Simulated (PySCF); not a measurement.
# C4H7Ga: core binding energies at several levels of theory, part 3 of 3

PySCF 2.14.0. Atoms count from 0. Earlier steps stand in the parts before.

## (10) X-ray photoelectron lines: SCAN, non-relativistic

What the job is given:

```
{"job": {"kind": "xps", "x2c": false}, "charge": 0, "multiplicity": 1}
C     -1.566615     0.719057    -0.563400
C     -0.831683    -0.482800    -0.015956
C     -0.228934    -0.497092     1.335550
C      0.647979    -0.424810     0.360664
Ga     2.489810    -0.223777    -0.188065
H     -1.160772     1.653397    -0.145044
H     -1.477875     0.772587    -1.661076
H     -2.641838     0.678579    -0.321488
H     -1.203273    -1.438724    -0.421720
H     -0.415864    -0.490091     2.408664
H      2.807486     0.245220    -1.649673
H      3.621198    -0.538312     0.852277
```

Method: delta-SCF UKS SCAN, pcX-2 on the ionised atom, pcseg-1 elsewhere, non-relativistic.

Output:

```text
ground state, core basis on atom 0 (C), 149 functions
  cycle   1  E = -2080.91708797  |g| = 5.10e-01
  cycle   2  E = -2080.79410276  |g| = 7.95e-01
  cycle   3  E = -2080.98496188  |g| = 1.18e-01
  cycle   4  E = -2080.98783858  |g| = 8.65e-02
  cycle   5  E = -2080.98967061  |g| = 2.58e-02
  cycle   6  E = -2080.98983775  |g| = 7.90e-03
  cycle   7  E = -2080.98985788  |g| = 1.21e-03
  cycle   8  E = -2080.98985866  |g| = 5.23e-04
  cycle   9  E = -2080.98985770  |g| = 1.74e-04
  E(ground) = -2081.25391152 Eh
hole in C 1s of atom 0
  cycle   1  E = -2069.76285562  |g| = 1.50e+00
  cycle   2  E = -2069.09815274  |g| = 1.81e+00
  cycle   3  E = -2070.26601846  |g| = 3.60e-01
  cycle   4  E = -2070.30172652  |g| = 2.03e-01
  cycle   5  E = -2070.32276850  |g| = 5.16e-02
  cycle   6  E = -2070.32326005  |g| = 3.73e-02
  cycle   7  E = -2070.32399104  |g| = 8.16e-03
  cycle   8  E = -2070.32402885  |g| = 3.19e-03
  cycle   9  E = -2070.32403570  |g| = 1.32e-03
  cycle  10  E = -2070.32403927  |g| = 6.18e-04
  cycle  11  E = -2070.32403691  |g| = 1.84e-04
  E(ion) = -2070.58719327 Eh   <S^2> = 0.7687   hole on atom = 1.000   binding energy = 290.256 eV
ground state, core basis on atom 1 (C), 149 functions
  cycle   1  E = -2080.99208540  |g| = 4.29e-02
  cycle   2  E = -2080.99203378  |g| = 2.54e-02
  cycle   3  E = -2080.99214530  |g| = 1.43e-02
  cycle   4  E = -2080.99219140  |g| = 4.67e-03
  cycle   5  E = -2080.99219787  |g| = 7.49e-04
  cycle   6  E = -2080.99219462  |g| = 2.51e-04
  E(ground) = -2081.25634646 Eh
hole in C 1s of atom 1
  cycle   1  E = -2069.73476896  |g| = 1.52e+00
  cycle   2  E = -2068.67278528  |g| = 2.08e+00
  cycle   3  E = -2070.25592947  |g| = 3.70e-01
  cycle   4  E = -2070.30898925  |g| = 1.20e-01
  cycle   5  E = -2070.31246515  |g| = 7.93e-02
  cycle   6  E = -2070.31555423  |g| = 2.76e-02
  cycle   7  E = -2070.31593883  |g| = 1.05e-02
  cycle   8  E = -2070.31600671  |g| = 2.88e-03
  cycle   9  E = -2070.31601649  |g| = 1.37e-03
  cycle  10  E = -2070.31601852  |g| = 5.73e-04
  cycle  11  E = -2070.31602053  |g| = 3.32e-04
  E(ion) = -2070.57868829 Eh   <S^2> = 0.7737   hole on atom = 1.000   binding energy = 290.554 eV
ground state, core basis on atom 2 (C), 149 functions
  cycle   1  E = -2080.99197457  |g| = 4.17e-02
  cycle   2  E = -2080.99166944  |g| = 3.95e-02
  cycle   3  E = -2080.99181292  |g| = 3.09e-02
  cycle   4  E = -2080.99205577  |g| = 7.70e-03
  cycle   5  E = -2080.99207211  |g| = 8.30e-04
  cycle   6  E = -2080.99206952  |g| = 2.70e-04
  E(ground) = -2081.25704844 Eh
hole in C 1s of atom 2
  cycle   1  E = -2069.73069331  |g| = 1.51e+00
  cycle   2  E = -2067.52848785  |g| = 2.26e+00
  cycle   3  E = -2070.08069979  |g| = 6.01e-01
  cycle   4  E = -2070.26160840  |g| = 3.56e-01
  cycle   5  E = -2070.29715847  |g| = 2.38e-01
  cycle   6  E = -2070.32446429  |g| = 2.65e-02
  cycle   7  E = -2070.32491131  |g| = 1.28e-02
  cycle   8  E = -2070.32504655  |g| = 6.56e-03
  cycle   9  E = -2070.32510733  |g| = 4.23e-03
  cycle  10  E = -2070.32514237  |g| = 2.83e-03
  cycle  11  E = -2070.32516328  |g| = 1.99e-03
  cycle  12  E = -2070.32517345  |g| = 9.19e-04
  cycle  13  E = -2070.32517621  |g| = 3.31e-04
  E(ion) = -2070.58876963 Eh   <S^2> = 0.8326   hole on atom = 1.000   binding energy = 290.299 eV
ground state, core basis on atom 3 (C), 149 functions
  cycle   1  E = -2080.99316125  |g| = 4.77e-02
  cycle   2  E = -2080.99208004  |g| = 6.99e-02
  cycle   3  E = -2080.99319691  |g| = 2.59e-02
  cycle   4  E = -2080.99338394  |g| = 3.52e-03
  cycle   5  E = -2080.99338801  |g| = 8.65e-04
  cycle   6  E = -2080.99339028  |g| = 2.04e-04
  E(ground) = -2081.25799198 Eh
hole in C 1s of atom 3
  cycle   1  E = -2069.74889621  |g| = 1.52e+00
  cycle   2  E = -2068.47591335  |g| = 2.15e+00
  cycle   3  E = -2070.19720821  |g| = 5.57e-01
  cycle   4  E = -2070.28168058  |g| = 3.50e-01
  cycle   5  E = -2070.34170771  |g| = 8.48e-02
  cycle   6  E = -2070.34547590  |g| = 2.26e-02
  cycle   7  E = -2070.34573655  |g| = 1.26e-02
  cycle   8  E = -2070.34586821  |g| = 4.77e-03
  cycle   9  E = -2070.34590922  |g| = 4.02e-03
  cycle  10  E = -2070.34594680  |g| = 2.63e-03
  cycle  11  E = -2070.34596458  |g| = 1.15e-03
  cycle  12  E = -2070.34596942  |g| = 4.91e-04
  E(ion) = -2070.60969440 Eh   <S^2> = 0.8220   hole on atom = 1.000   binding energy = 289.755 eV
```

Wall time 26 s (1 thread of Arm Neoverse V2, shared host); peak memory 0.58 GiB.

Binding energies by hole, beside the orbital energy of the ground state; the difference holds orbital relaxation and, for a density functional, its self-interaction error:

```
     hole  stands for                      environment  ΔSCF (eV)  −ε (eV)   ⟨S²⟩
C1s on C0          C0                    methyl carbon     290.26    273.2  0.769
C1s on C1          C1       three-membered-ring carbon     290.55    274.0  0.774
C1s on C2          C2                        alkene CH     290.30    274.1  0.833
C1s on C3          C3  fully substituted alkene carbon     289.75    273.6  0.822
```

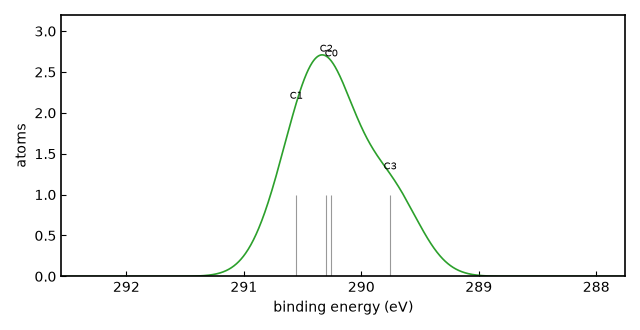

The C1s photoelectron lines, weighted by the number of atoms. Lines are broadened to a width of 0.60 eV (Gaussian).

## (11) Summary of results

What follows sums up all 3 parts.

```
                                                  quantity                                          value
                                               point group                                             C1
                      rotational constants (main isotopes)                           8.70, 1.48, 1.32 GHz
                          C1s binding energies, SCAN/pcX-2  C1 290.66, C2 290.40, C0 290.36, C3 289.87 eV
                         C1s binding energies, B3LYP/pcX-2  C1 290.74, C2 290.52, C0 290.46, C3 289.97 eV
                          C1s binding energies, PBE0/pcX-2  C1 290.25, C2 289.99, C0 289.88, C3 289.48 eV
                           C1s binding energies, PBE/pcX-2  C1 289.89, C2 289.65, C0 289.54, C3 289.17 eV
C1s binding energies, HF/pcX-2 (standing for 2 of 4 atoms)                        C1 290.43, C0 290.19 eV
                          C1s binding energies, SCAN/pcX-1  C1 290.65, C2 290.43, C0 290.35, C3 289.90 eV
                      C1s binding energies, SCAN/def2-TZVP  C1 291.05, C2 290.82, C0 290.74, C3 290.34 eV
        C1s binding energies, SCAN/pcX-2, non-relativistic  C1 290.55, C2 290.30, C0 290.26, C3 289.75 eV
```

What this shows: Single values in the summary come from the first sound run of each kind (SCAN/pcX-2), which need not be the best level. The start of the PBE0/def2-SVP relaxation was shaken at random by about 0.01 Å, so part of the energy gained, and of the first lengths quoted, undoes that. At B3LYP/pcX-2: The C1s levels kept as sound span 0.77 eV, from C3 (fully substituted alkene carbon) up to C1 (three-membered-ring carbon). At PBE0/pcX-2: C1 (three-membered-ring carbon) binds its C1s electron 0.77 eV more tightly than C3 (fully substituted alkene carbon). At HF/pcX-2: The C1s levels kept as sound span 0.24 eV, from C0 (methyl carbon) up to C1 (three-membered-ring carbon). Only 2 of the 4 C atoms are covered by sound results. At SCAN/pcX-1: C1 (three-membered-ring carbon) binds its C1s electron 0.75 eV more tightly than C3 (fully substituted alkene carbon). At SCAN/def2-TZVP: The C1s levels kept as sound span 0.71 eV, from C3 (fully substituted alkene carbon) up to C1 (three-membered-ring carbon). At SCAN/pcX-2, non-relativistic: C1 (three-membered-ring carbon) binds its C1s electron 0.80 eV more tightly than C3 (fully substituted alkene carbon).
